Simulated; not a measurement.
**What other settings do to the phonons of BiSb (model cell, started as wurtzite)**

Wanted: the effect of changed and faulty phonon settings on BiSb (model cell, started as wurtzite).

Method: DFT PBEsol, scalar-relativistic, plane waves, PAW.

The structure was built from a prototype and need not be the compound's stable phase.

**1. The structure**

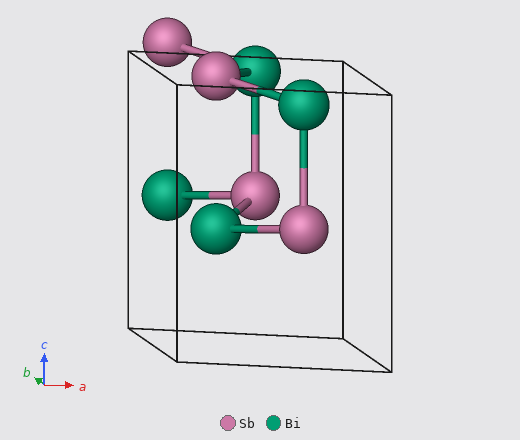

Start, viewed slightly off an axis; antimony pink, bismuth teal. 1×2×1 cells are drawn.

**2. Modes at Γ**

The cell comes from relaxations at this level that are not shown. The zone centre comes first: it holds the modes that light can see, as far as symmetry allows. No field response is asked, since the mesh shows no gap.

The input, input.yaml:

```yaml
crystal:
  lattice:
    - [5.2973098133, 0.0, 0.0]
    - [-2.6486549066, 4.58760487, 0.0]
    - [0.0, 0.0, 6.6017445695]
  atoms:
    - { symbol: Sb, position: [0.3333333333, 0.6666666667, -0.0368223212] }
    - { symbol: Sb, position: [0.6666666667, 0.3333333333, 0.4631776788] }
    - { symbol: Bi, position: [0.3333333333, 0.6666666667, 0.4118223212] }
    - { symbol: Bi, position: [0.6666666667, 0.3333333333, 0.9118223212] }
kpoints:
  mp_grid: { grid: [10, 10, 6] }
hamiltonian:
  xc: pbesol
scf:
  occupations: { method: methfessel_paxton, width: 0.15 }
output:
  eigenvalues: true
phonons:
  method: dfpt
```

Run with:

```bash
dft run input.yaml --threads 4 --pin off --max-ram 7168MiB --backend cpu --events-out ev --progress --plain --runs-dir out
```

Numbers of over 12 decimals in the logs are rounded to 6 here.

Log:

```text
Engine: dft, aarch64-unknown-linux-gnu
Pseudopotentials: kind: paw
Pseudopotential: Sb, paw, valence charge 15, recommended cutoff 420 eV (normal), Sb.paw
Pseudopotential: Bi, paw, valence charge 15, recommended cutoff 420 eV (normal), Bi.paw
Functional definition: PBEsol
  exchange = pbesol_x
  correlation = pbesol_c
Crystal: 4 atoms, lattice volume = 160.435 Å³
Basis set: ecut = 420 eV, 3089 PW (Γ), exchange–correlation on 72×72×96 points (8 copies of the dense FFT grid, shifted against one another)
Bands: 36, of which v1, the nominal top of the filled ones, is band 30 counted from 1 (29 counted from 0)
Symmetry: 12 space group operations
k-points: 172 of 600 (irreducible under 2 space group operations, time reversal used)
Non-local potential: Sb, projectors of the file, l = 0: 2, l = 1: 2, l = 2: 2, l = 3: 2
Non-local potential: Bi, projectors of the file, l = 0: 2, l = 1: 2, l = 2: 2, l = 3: 2
PAW form: soft (Blöchl's): semilocal exchange-correlation on the pseudo side does not see the compensation charge
PAW frozen core: Sb, regenerated for the run's functional, and the local potential with it (the file was generated under x = pbe(κ = 0.804, μ = 0.219515), c = pbe(β = 0.066725))
PAW frozen core: Bi, regenerated for the run's functional, and the local potential with it (the file was generated under x = pbe(κ = 0.804, μ = 0.219515), c = pbe(β = 0.066725))
PAW one-centre angular grid: Sb, 590 points (default); XC on 64 Gauss nodes
PAW one-centre angular grid: Bi, 590 points (default); XC on 64 Gauss nodes
Initial density: superposition of atomic densities (neutral atoms: chi_scale 0, normalization atom), corrected by the library's trained network
Initial wavefunctions: pseudopotential atomic-orbital guess
Functional: x = pbesol(κ = 0.804, μ = 0.123457), c = pbesol(β = 0.046)
SCF iter   1: F=—  HF=-37299.527348 eV  |F-HF|=—  |Δ(HF+E_count)|=         —  Δρ=2.18e-3  dr2=5.56e-3  ethr=1.77e-3  ⟨swp⟩=6.4  Hψ=25699  notcnv=0
preconditioner: auto → LDOS  [insulator: Δε(μ)=0.097 eV  Ē_g=7.736 eV  σ=0.150 eV  W_gap=0.50  n_scr=22 (ndim 8)  ℏωp=13.1 eV  f_vac=0.129  D(μ)=1.21/eV (n_scr^D=2)  ε∞_Penn≈3.9  β→1.0]
SCF iter   2: F=—  HF=-37299.524967 eV  |F-HF|=—  |Δ(HF+E_count)|=   2.38e-3  S|Δr|=    0.00e0  Δρ=6.17e-4  dr2=7.54e-4  ethr=9.26e-6  ⟨swp⟩=2.0  Hψ=12773  notcnv=0
SCF iter   3: F=—  HF=-37299.524708 eV  |F-HF|=—  |Δ(HF+E_count)|=   2.58e-4  S|Δr|=    0.00e0  Δρ=2.91e-4  dr2=1.54e-4  ethr=1.26e-6  ⟨swp⟩=2.0  Hψ=11255  notcnv=0
SCF iter   4: F=—  HF=-37299.524655 eV  |F-HF|=—  |Δ(HF+E_count)|=   5.29e-5  S|Δr|=    0.00e0  Δρ=6.18e-5  dr2=5.47e-6  ethr=2.57e-7  ⟨swp⟩=2.0  Hψ=9515  notcnv=0
SCF iter   5: F=—  HF=-37299.524656 eV  |F-HF|=—  |Δ(HF+E_count)|=   1.09e-6  S|Δr|=    0.00e0  Δρ=1.96e-5  dr2=8.25e-7  ethr=9.12e-9  ⟨swp⟩=2.0  Hψ=11305  notcnv=0
SCF iter   6: F=—  HF=-37299.524656 eV  |F-HF|=—  |Δ(HF+E_count)|=   1.61e-7  S|Δr|=    0.00e0  Δρ=6.12e-6  dr2=6.07e-8  ethr=1.37e-9  ⟨swp⟩=2.0  Hψ=11240  notcnv=0
SCF iter   7: F=—  HF=-37299.524656 eV  |F-HF|=—  |Δ(HF+E_count)|=   1.07e-8  S|Δr|=    0.00e0  Δρ=1.88e-6  dr2=7.41e-9  ethr=1.01e-10  ⟨swp⟩=2.0  Hψ=11270  notcnv=0
SCF iter   8: F=—  HF=-37299.524656 eV  |F-HF|=—  |Δ(HF+E_count)|=   1.88e-9  S|Δr|=    0.00e0  Δρ=3.60e-7  dr2=1.73e-10  ethr=1.24e-11  ⟨swp⟩=2.0  Hψ=11240  notcnv=0
SCF iter   9: F=-37299.524656 eV  HF=-37299.524656 eV  |F-HF|=2.91e-11  |Δ(HF+E_count)|=  2.33e-10  S|Δr|=    0.00e0  Δρ=5.50e-8  dr2=4.51e-12  ethr=1.00e-12  ⟨swp⟩=8.2  Hψ=35648  notcnv=0
SCF 1 converged in 9 iterations: F = -37299.524656 eV  dr2 = 4.51e-12
  greatest PAW one-centre occupation: 0.996 electrons in one spin orbital (limit 2), on the Sb atom at site 1 (counted from 0), in its partial waves of l = 2
DFPT response loops at Γ: preconditioner auto → Kerker (q_TF=auto, 2.316 Å⁻¹) (partly filled bands, converged f_vac=0.137); β = 1.00, the filter's whole step (`scf.mixing.beta` (0.50) is not read by the response loops under this deck's `scf.mixing.preconditioner`; to damp them name `kerker` or `kerker_dos`, under which they read `scf.mixing.beta`, and type it under 1.00, their step now; both keys bind the ground state too); Broyden in place of MSR1
SCF converged after 9 iterations
Stability not checked: this state was not tested for a lower state beside it, because cold or Methfessel-Paxton smearing, or corrected tetrahedra, fill the levels in a way that the test cannot read (fill_not_monotonic; see scf.lower_state_search)
Free energy (F): -37299.524656 eV
Harris-Foulkes:  -37299.524656 eV  (|F-HF|=2.91e-11)
Internal energy: -37299.526342 eV  (E = F + TS)
E sigma→0 (E₀):  -37299.525078 eV
Entropy (-TS):   0.001686 eV (0.422 meV/atom)
Fermi energy:    7.443440 eV
Step filling:    the computed levels leave a gap of 0.0000 eV = 0.0 smearing widths at the electron count; against every level under it full and every level over it empty, smearing changes F+E_penalty+E_count by +0.319 meV and its σ→0 estimate by -0.103 meV
--- Per-component energies (eV) ---
  E_band       = -710.980153
  E_kinetic    = 1019.305549
  E_local      = -7438.997575  (includes V_loc(G=0)·N_el)
  E_nonlocal   = 1851.169916
  E_hartree    = 2949.477352
  E_xc         = -574.607770
  E_vxc        = -480.179722  (∫ρ·V_xc dr)
  E_paw        = -30017.313893  (= ΣΔE_a)
  E_vpaw       = -1561.232111  (= ΣTr[D̂ρ^β])
  E_aug_tail   = -0.000928  (compensation charges beyond the density's cutoff)
  E_ewald      = -5089.402211
  E_core_change = 0.843218  (= ΣΔE_core)
  E_smearing   = 0.001686  (= −TS)
  E_closure    = 0.000000  (closes the sum)
  Σ components = -37299.524656   (vs F -37299.524656, Δ=0.00e0)
--- Band table (eV; the first three rows and the last of 172) ---
  k-point 0: bands = [... 26 lower, 3.9656, 5.6446, 5.6446, 5.6499, 7.4079, 7.4079, 9.4770, 9.4770, ... 2 higher]
  k-point 1: bands = [... 26 lower, 4.0476, 5.4750, 5.4750, 6.0357, 7.5249, 7.5249, 9.1112, 9.2607, ... 2 higher]
  k-point 2: bands = [... 26 lower, 4.2851, 5.0840, 5.0840, 6.4917, 7.8292, 7.8292, 8.0895, 8.7801, ... 2 higher]
  k-point 171: bands = [... 26 lower, 4.4527, 4.5371, 5.9560, 7.2250, 7.9633, 9.3376, 9.7702, 9.9953, ... 2 higher]
--- Phonons (Γ-DFPT): 4 representative perturbations + reference, on 172 of 600 k-points (Σ response iterations 12) ---
  k mesh reduced under 2 symmetry operations, with k and −k counted as one. Each operation leaves every solved perturbation unchanged. A smaller set is not used because it would not reduce the number of displacements times k-points to solve
  ASR residual: 7.256e-5 → 0.000e0 eV/Å²; symmetrization residual: 3.519e-5 eV/Å²
  ASR residual per site (eV/Å²): 8.97e-6 8.97e-6 7.26e-5 7.26e-5
  Γ frequencies (cm⁻¹): -10.39 -10.39 0.00 0.00 0.00 59.32 93.75 93.75 117.66 125.45 125.45 137.18
  non-analytic LO–TO correction: not included (Born effective charges unavailable; polar crystals: no LO–TO splitting at Γ)
```

Run time: 2.3 min. Hardware: 4 threads of Arm Neoverse V2, shared host; peak memory 3.3 GiB; 9 min of CPU time.

This step gave:

```yaml
volume_per_atom: 40.11 Å³
gap_on_the_k_mesh: 0 eV
sum_rule_residual_before_enforcement: 7.26e-5 eV/Å²
point_group: 6mm
highest_optical_mode_at_the_zone_centre_no_lo_to_term: 137.2 cm⁻¹
lowest_optical_zone_centre_mode: -10.39 cm⁻¹
```

Patterns of degenerate modes are one choice out of their space. The modes at Γ (shares of kinetic energy by element, %) (negative means imaginary):

| mode | frequency (cm⁻¹) | symmetry | Sb % | Bi % |
| --- | --- | --- | --- | --- |
| 1 | -10.4 | E2 | 39 | 61 |
| 2 | -10.4 | E2 | 39 | 61 |
| 3 | 0.0 | acoustic | 37 | 63 |
| 4 | 0.0 | acoustic | 37 | 63 |
| 5 | 0.0 | acoustic | 37 | 63 |
| 6 | 59.3 | B1 | 33 | 67 |
| 7 | 93.8 | E2 | 61 | 39 |
| 8 | 93.8 | E2 | 61 | 39 |
| 9 | 117.7 | A1 | 63 | 37 |
| 10 | 125.5 | E1 | 63 | 37 |
| 11 | 125.5 | E1 | 63 | 37 |
| 12 | 137.2 | B1 | 67 | 33 |

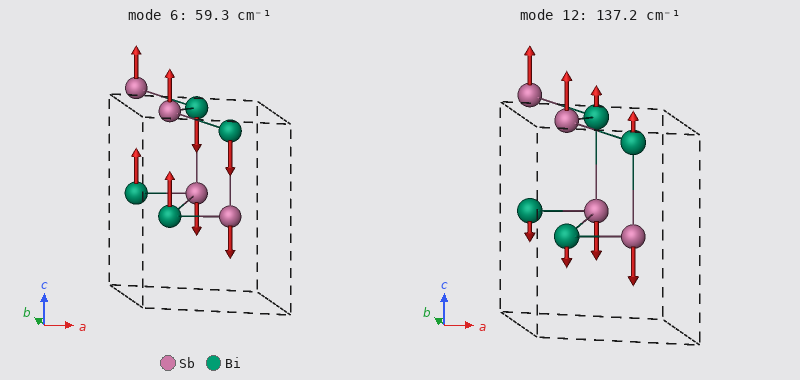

Displacement patterns of modes 6 and 12 at Γ; arrows are exaggerated. 1×2×1 cells are drawn.

Before it was imposed, the acoustic sum rule was missed by 7.3e-5 eV/Å². Small misses are needed for a sound result but don't prove that mesh and cutoff are converged. The lowest optical mode is imaginary, 10.4i cm⁻¹, so the energy falls along it.

**3. Response at finite wavevector**

The mesh has a single point along some directions, so zone-edge points there are not solved. Linear response on a 2×2×1 q mesh gives force constants as far as a supercell of that size would.

Changes to input.yaml since step 2:

```diff
@@ -20 +20,9 @@
   method: dfpt
+  qmesh: [2, 2, 1]
+  temperatures: { t_max: 1000, t_step: 50 }
+  qpath:
+    path:
+      - [[0.0, 0.0, 0.0], [0.5, 0.0, 0.0], [0.33333333, 0.33333333, 0.0], [0.0, 0.0, 0.0], [0.0, 0.0, 0.5], [0.5, 0.0, 0.5], [0.33333333, 0.33333333, 0.5], [0.0, 0.0, 0.5]]
+      - [[0.5, 0.0, 0.5], [0.5, 0.0, 0.0]]
+      - [[0.33333333, 0.33333333, 0.5], [0.33333333, 0.33333333, 0.0]]
+    npoints: 10
```

Log:

```text
[...]
Crystal: 4 atoms, lattice volume = 160.435 Å³
Basis set: ecut = 420 eV, 3089 PW (Γ), exchange–correlation on 72×72×96 points (8 copies of the dense FFT grid, shifted against one another)
Bands: 36, of which v1, the nominal top of the filled ones, is band 30 counted from 1 (29 counted from 0)
Symmetry: 12 space group operations
k-points: 56 of 600 (time reversal used)
[...]
SCF iter   1: F=—  HF=-37299.527363 eV  |F-HF|=—  |Δ(HF+E_count)|=         —  Δρ=2.17e-3  dr2=5.54e-3  ethr=1.77e-3  ⟨swp⟩=6.4  Hψ=8391  notcnv=0
[...]
SCF iter   9: F=-37299.524656 eV  HF=-37299.524656 eV  |F-HF|=4.37e-11  |Δ(HF+E_count)|=  2.11e-10  S|Δr|=    0.00e0  Δρ=5.67e-8  dr2=4.70e-12  ethr=1.00e-12  ⟨swp⟩=7.7  Hψ=11532  notcnv=0
SCF 1 converged in 9 iterations: F = -37299.524656 eV  dr2 = 4.70e-12
[...]
phonons: the bands overlap, so this run is a metal and interpolates without the dipole-dipole term. If the crystal is really an insulator or semiconductor, its LO-TO splitting is missing
NSCF: frozen V_eff on 56 k-points
[...]
DFPT response loops at q = (0, 0, 0) (fractional): preconditioner auto → Kerker (q_TF=auto, 2.316 Å⁻¹) (partly filled bands, converged f_vac=0.137); β = 1.00, the filter's whole step (`scf.mixing.beta` (0.50) is not read by the response loops under this deck's `scf.mixing.preconditioner`; to damp them name `kerker` or `kerker_dos`, under which they read `scf.mixing.beta`, and type it under 1.00, their step now; both keys bind the ground state too); Broyden in place of MSR1
[...]
SCF converged after 9 iterations
[...]
Free energy (F): -37299.524656 eV
[...]
Internal energy: -37299.526342 eV  (E = F + TS)
E sigma→0 (E₀):  -37299.525078 eV
Entropy (-TS):   0.001686 eV (0.422 meV/atom)
Fermi energy:    7.443440 eV
[...]
--- Band table (eV; the first three rows and the last of 56) ---
  k-point 0: bands = [... 26 lower, 3.9656, 5.6446, 5.6446, 5.6499, 7.4079, 7.4079, 9.4770, 9.4770, ... 2 higher]
  k-point 1: bands = [... 26 lower, 4.0476, 5.4750, 5.4750, 6.0357, 7.5249, 7.5249, 9.1112, 9.2607, ... 2 higher]
  k-point 2: bands = [... 26 lower, 4.2851, 5.0840, 5.0840, 6.4917, 7.8292, 7.8292, 8.0895, 8.7801, ... 2 higher]
  k-point 55: bands = [... 26 lower, 5.7800, 5.7800, 6.9329, 6.9329, 7.7892, 7.7892, 8.3978, 8.3978, ... 2 higher]
--- Phonons (Γ-DFPT): 4 representative perturbations + reference (Σ response iterations 12) ---
  ASR residual: 8.884e-5 → 0.000e0 eV/Å²; symmetrization residual: 3.229e-5 eV/Å²
  ASR residual per site (eV/Å²): 3.26e-5 3.26e-5 8.88e-5 8.88e-5
[...]
--- Phonons (arbitrary-q DFPT): 2 irreducible q on the 2×2×1 mesh ---
  q = [0.0000, 0.0000, 0.0000] (star 1, of the zone-centre solve; hermiticity 1.22e-5, symmetrization 1.24e-10): -10.39 -10.39 -0.00 0.00 0.00 59.32 93.75 93.75 117.66 125.45 125.45 137.18
  q = [0.0000, -0.5000, 0.0000] (star 3, 6 solved perturbations on 172 of 600 k-point pairs; hermiticity 7.18e-5, symmetrization 1.57e-5): -7.29 20.35 33.65 48.40 73.63 74.46 91.61 91.72 101.21 106.07 124.23 130.29
  sum rule: each row above includes the acoustic sum rule's correction from the zone centre's row sums; it moved no ω² by more than (0.34 cm⁻¹)²
  mesh force constants: q→R imaginary residual 9.03e-18; ASR residual 8.884e-5 → 0.000e0 eV/Å²; symmetrization residual 3.553e-15 eV/Å²
  interpolated dispersion: 93 rows × 12 modes
  density of states and harmonic sums: on the 14×14×10 q-mesh, interpolated from the force constants of a 2×2×1 supercell (no non-analytic term)
  largest difference from the sums on the solved wave vectors: F 4.98e-1 eV, S 6.37e-4 and C_V 1.39e-4 eV/K
  zero-point energy: 0.055340 eV/cell   skipped modes (ω ≤ 0): 88, of them read as no rigid motion or as one in doubt: 85 (3.852e-1 modes/cell left out, lowest -16.70 cm⁻¹)   left out of the sums: 3.22e-2 of the cell's modes: C_V's classical limit lies that fraction below 3 k_B per atom; for a crystal, a wire or a layer, F and S can be off by more, and a phonons.interpolated_qmesh denser along its periods is the remedy for the sampling
```

Wall time 4.5 min (4 threads); peak memory 2.7 GiB; 17 min of CPU time.

Numbers from this step:

| Item | Value |
| --- | --- |
| sum-rule residual before enforcement | 8.88e-5 eV/Å² |
| lowest mode on the q mesh (acoustic modes at Γ apart) | -10.39 cm⁻¹ |
| highest frequency at a solved wavevector (no LO-TO term at Γ) | 137.2 cm⁻¹ |

Frequencies (cm⁻¹) solved at each irreducible wavevector; negative means imaginary. Frequencies by wavevector, by row:

| q in reciprocal lattice units | star | mode 1 | mode 2 | mode 3 | mode 4 | mode 10 | mode 11 | mode 12 |
| --- | --- | --- | --- | --- | --- | --- | --- | --- |
| 0 0 0 | 1 | -10.4 | -10.4 | 0 | 0 | 125.5 | 125.5 | 137.2 |
| 0 -0.5 0 | 3 | -7.3 | 20.4 | 33.6 | 48.4 | 106.1 | 124.2 | 130.3 |

Symmetry leaves 2 wavevectors to solve. The lowest mode among them, the acoustic zeros apart, lies at Γ and is imaginary, 10.4i cm⁻¹, so the energy falls along it.

**4. Test: the unrelaxed cell**

The change under test: the unrelaxed cell. Away from rest the second derivatives are not those of a minimum. Against the base run the input also has a cap on SCF iterations.

input.yaml, the sections that differ from step 3:

```yaml
crystal:
  lattice:
    - [4.75854, 0.0, 0.0]
    - [-2.37927, 4.12102, 0.0]
    - [0.0, 0.0, 7.7707]
  atoms:
    - { symbol: Sb, position: [0.333333, 0.666667, 0.0] }
    - { symbol: Sb, position: [0.666667, 0.333333, 0.5] }
    - { symbol: Bi, position: [0.333333, 0.666667, 0.375] }
    - { symbol: Bi, position: [0.666667, 0.333333, 0.875] }
scf:
  occupations: { method: methfessel_paxton, width: 0.15 }
  max_iter: 100
# kpoints, hamiltonian, output, phonons: as in step 3
```

Log:

```text
Warning: the atoms were moved onto the symmetric positions of the space group found under crystal.symmetry.tolerance 1.0e-5 (fractional; no operation is sought that the atoms, as they stand in a round, miss by more than twice it, and no atom is moved by as much as it), and the run uses the moved positions. Before a round's move an operation carried an atom to 4.76e-6 Å from where it should land, the largest such dist [...]
Engine: dft, aarch64-unknown-linux-gnu
Pseudopotentials: kind: paw
Pseudopotential: Sb, paw, valence charge 15, recommended cutoff 420 eV (normal), Sb.paw
Pseudopotential: Bi, paw, valence charge 15, recommended cutoff 420 eV (normal), Bi.paw
Functional definition: PBEsol
  exchange = pbesol_x
  correlation = pbesol_c
Crystal: 4 atoms, lattice volume = 152.384 Å³
Basis set: ecut = 420 eV, 2947 PW (Γ), exchange–correlation on 64×64×108 points (8 copies of the dense FFT grid, shifted against one another)
Bands: 36, of which v1, the nominal top of the filled ones, is band 30 counted from 1 (29 counted from 0)
Symmetry: 12 space group operations
k-points: 56 of 600 (time reversal used)
Non-local potential: Sb, projectors of the file, l = 0: 2, l = 1: 2, l = 2: 2, l = 3: 2
Non-local potential: Bi, projectors of the file, l = 0: 2, l = 1: 2, l = 2: 2, l = 3: 2
PAW form: soft (Blöchl's): semilocal exchange-correlation on the pseudo side does not see the compensation charge
PAW frozen core: Sb, regenerated for the run's functional, and the local potential with it (the file was generated under x = pbe(κ = 0.804, μ = 0.219515), c = pbe(β = 0.066725))
PAW frozen core: Bi, regenerated for the run's functional, and the local potential with it (the file was generated under x = pbe(κ = 0.804, μ = 0.219515), c = pbe(β = 0.066725))
PAW one-centre angular grid: Sb, 590 points (default); XC on 64 Gauss nodes
PAW one-centre angular grid: Bi, 590 points (default); XC on 64 Gauss nodes
Initial density: superposition of atomic densities (neutral atoms: chi_scale 0, normalization atom), corrected by the library's trained network
Initial wavefunctions: pseudopotential atomic-orbital guess
Functional: x = pbesol(κ = 0.804, μ = 0.123457), c = pbesol(β = 0.046)
SCF iter   1: F=—  HF=-37298.927696 eV  |F-HF|=—  |Δ(HF+E_count)|=         —  Δρ=2.23e-3  dr2=6.22e-3  ethr=1.77e-3  ⟨swp⟩=6.2  Hψ=8463  notcnv=0
preconditioner: auto → LDOS  [metal: Δε(μ)=0.089 eV  Ē_g=8.063 eV  σ=0.150 eV  W_gap=0.45  n_scr=34 (ndim 8)  ℏωp=13.5 eV  f_vac=0.081  D(μ)=0.80/eV (n_scr^D=2)  β→1.0]
SCF iter   2: F=—  HF=-37298.925406 eV  |F-HF|=—  |Δ(HF+E_count)|=   2.29e-3  S|Δr|=    0.00e0  Δρ=8.36e-4  dr2=2.07e-3  ethr=1.04e-5  ⟨swp⟩=2.0  Hψ=4160  notcnv=0
SCF iter   3: F=—  HF=-37298.924732 eV  |F-HF|=—  |Δ(HF+E_count)|=   6.74e-4  S|Δr|=    0.00e0  Δρ=2.86e-4  dr2=1.90e-4  ethr=3.45e-6  ⟨swp⟩=2.0  Hψ=3656  notcnv=0
SCF iter   4: F=—  HF=-37298.924671 eV  |F-HF|=—  |Δ(HF+E_count)|=   6.05e-5  S|Δr|=    0.00e0  Δρ=4.88e-5  dr2=4.75e-6  ethr=3.17e-7  ⟨swp⟩=2.0  Hψ=3658  notcnv=0
SCF iter   5: F=—  HF=-37298.924672 eV  |F-HF|=—  |Δ(HF+E_count)|=   7.42e-7  S|Δr|=    0.00e0  Δρ=1.09e-5  dr2=2.20e-7  ethr=7.92e-9  ⟨swp⟩=2.0  Hψ=3689  notcnv=0
SCF iter   6: F=—  HF=-37298.924672 eV  |F-HF|=—  |Δ(HF+E_count)|=   3.77e-8  S|Δr|=    0.00e0  Δρ=2.76e-6  dr2=1.40e-8  ethr=3.66e-10  ⟨swp⟩=2.0  Hψ=3657  notcnv=0
SCF iter   7: F=—  HF=-37298.924672 eV  |F-HF|=—  |Δ(HF+E_count)|=   1.01e-8  S|Δr|=    0.00e0  Δρ=8.35e-7  dr2=1.51e-9  ethr=2.34e-11  ⟨swp⟩=2.0  Hψ=3670  notcnv=0
SCF iter   8: F=—  HF=-37298.924672 eV  |F-HF|=—  |Δ(HF+E_count)|=    0.00e0  S|Δr|=    0.00e0  Δρ=1.83e-7  dr2=6.88e-11  ethr=2.51e-12  ⟨swp⟩=2.3  Hψ=3815  notcnv=0
SCF iter   9: F=-37298.924672 eV  HF=-37298.924672 eV  |F-HF|=1.46e-11  |Δ(HF+E_count)|=  5.82e-11  S|Δr|=    0.00e0  Δρ=6.38e-8  dr2=7.91e-12  ethr=1.00e-12  ⟨swp⟩=9.5  Hψ=10646  notcnv=0
SCF 1 converged in 9 iterations: F = -37298.924672 eV  dr2 = 7.91e-12
[...]
phonons: the bands overlap, so this run is a metal and interpolates without the dipole-dipole term. If the crystal is really an insulator or semiconductor, its LO-TO splitting is missing
NSCF: frozen V_eff on 56 k-points
WARN: eigensolver did not converge in 4 slots of this pass, the one above among them; of largest residual over every band (k=21): 1 band(s) unlocked (lowest unlocked band 35, counted from 0; max residual 2.01e-5 eV among the unlocked bands, 2.01e-5 eV over every band); of lowest unlocked band (k=5): band 35
NSCF: frozen V_eff on 172 k-points
DFPT response loops at q = (0, 0, 0) (fractional): preconditioner auto → Kerker (q_TF=auto, 2.336 Å⁻¹) (partly filled bands, converged f_vac=0.086); β = 1.00, the filter's whole step (`scf.mixing.beta` (0.50) is not read by the response loops under this deck's `scf.mixing.preconditioner`; to damp them name `kerker` or `kerker_dos`, under which they read `scf.mixing.beta`, and type it under 1.00, their step now; both keys bind the ground state too); Broyden in place of MSR1
NSCF: frozen V_eff on 344 k-points
DFPT response loops at q = (0, -0.5, 0) (fractional): mixed as the last ones told, above
```

Run time: 2.8 min. Hardware: 4 threads; peak memory 2.6 GiB.

The run was cut off at the time limit after its SCF cycle had converged; no result of it is taken.

The program's message: “Warning: the atoms were moved onto the symmetric positions of the space group found under crystal.symmetry.tolerance 1.0e-5 (fractional; no operation is sought that the atoms, as they stand in a round …”

The fault put into the input: phonons at the unrelaxed input cell.

(Continued in part 2 of 2.)

[Logs are printed without paths, hosts, clocks, repeated set-up lines and the standing remarks that a program may print on its own settings, such as how far it seeks lower states.]

[Hosts, paths, dates, database ids (printed as entryN), source tags and the programs' standing remarks are cut or masked in the printed files.]
